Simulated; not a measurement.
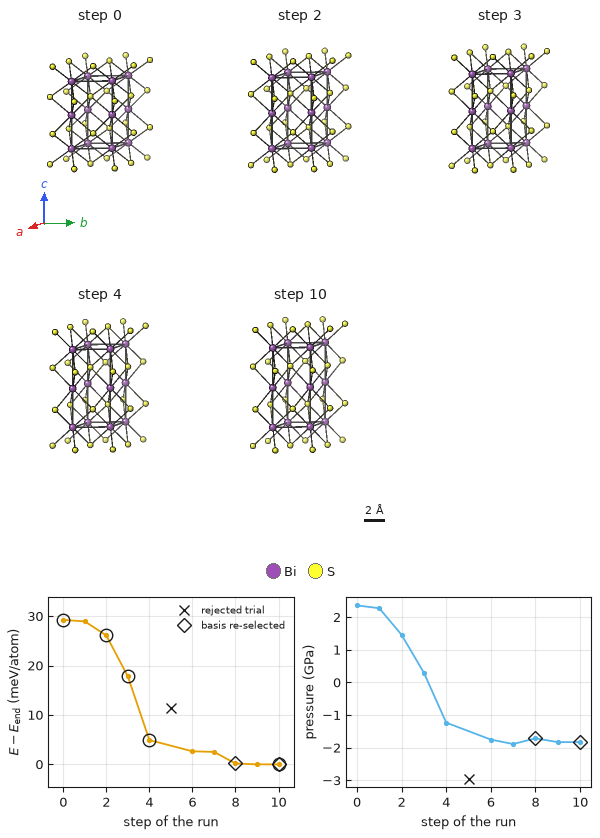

Frames of a relaxation of solid BiS (built on the NiAs type), marked on the history of the run. A ball-and-stick model of the cell of the calculation, seen slightly off an axis.

Case: volume × 0.960.

Level of theory: DFT PBE, scalar-relativistic, plane waves, PAW.

The input:
```yaml
crystal:
  lattice:
    - [4.1654050252, 0.0, 0.0]
    - [-2.0827025126, 3.6073465689, 0.0]
    - [0.0, 0.0, 6.9437461376]
  atoms:
    - { symbol: Bi, position: [0.0, 0.0, 0.0] }
    - { symbol: Bi, position: [0.0, 0.0, 0.5] }
    - { symbol: S, position: [0.3333333333, 0.6666666667, 0.25] }
    - { symbol: S, position: [0.6666666667, 0.3333333333, 0.75] }
basis:
  ecutwfc: 420
  ecutrho_ratio: 4
kpoints:
  mp_grid: { grid: [10, 10, 6] }
hamiltonian:
  xc: pbe
scf:
  occupations: { method: gaussian, width: 0.05 }
output:
  forces: true
  stress: true
  eigenvalues: true
relax:
  f_tol: 0.01
  max_steps: 40
  cell: { stress_tol: 0.1, fix: [volume] }
```

Run as
```bash
dft run input.yaml --threads 2 --pin off --max-ram 2662MiB --backend cpu --events-out ev --progress --plain --runs-dir out
```

Q: What happens along the run?

A: The energy falls by 29.3 meV per atom in 7 accepted moves (10 points after the start). All forces vanish by symmetry, so only the cell relaxes. The pressure goes from 2.36 to −1.83 GPa. The line search rejected the trial step at point 5 of the run. The SCF was repeated twice at an unchanged geometry on a basis and grid sized afresh for the cell, which shifted the energy by 2.3 meV per atom at most. The atoms keep their places relative to the cell (all moves are under 0.005 Å). The drawn cell changes at constant volume: a = b 4.165 → 3.834 Å (−8.0 %), c 6.944 → 8.196 Å (+18.0 %). Among the contacts that change: Bi1–S3 2.966 → 3.016 Å. Bond angles that change, for instance: Bi1–S3–Bi2 71.6° → 85.6°, Bi1–S3–Bi1 89.2° → 78.9°, S3–Bi1–S3 89.2° → 78.9°. The space group stays P6_3/mmc (No. 194). From step 0 to 2: energy −3.2 meV per atom. From step 2 to 3: energy −8.3 meV per atom. From step 3 to 4: energy −12.9 meV per atom. From step 4 to 10: energy −4.9 meV per atom.

| step | E − E(0), meV/atom | pressure, GPa | note |
| --- | --- | --- | --- |
| 0 | 0.00 | 2.36 |  |
| 1 | -0.31 | 2.28 |  |
| 2 | -3.15 | 1.46 |  |
| 3 | -11.45 | 0.30 |  |
| 4 | -24.34 | -1.23 |  |
| 5 | -17.92 | -2.95 | rejected |
| 6 | -26.62 | -1.75 |  |
| 7 | -26.74 | -1.89 |  |
| 8 | -29.08 | -1.71 | same geometry, new basis |
| 9 | -29.26 | -1.83 |  |
| 10 | -29.26 | -1.83 | same geometry, new basis |

Run time: the PBE fixed-volume relaxation behind this (4 atoms in its input) took 39 s of wall time on 2 threads of Arm Neoverse V2, with a peak memory of 0.45 GiB. The host was shared, so the time is rough. The program was a development build.
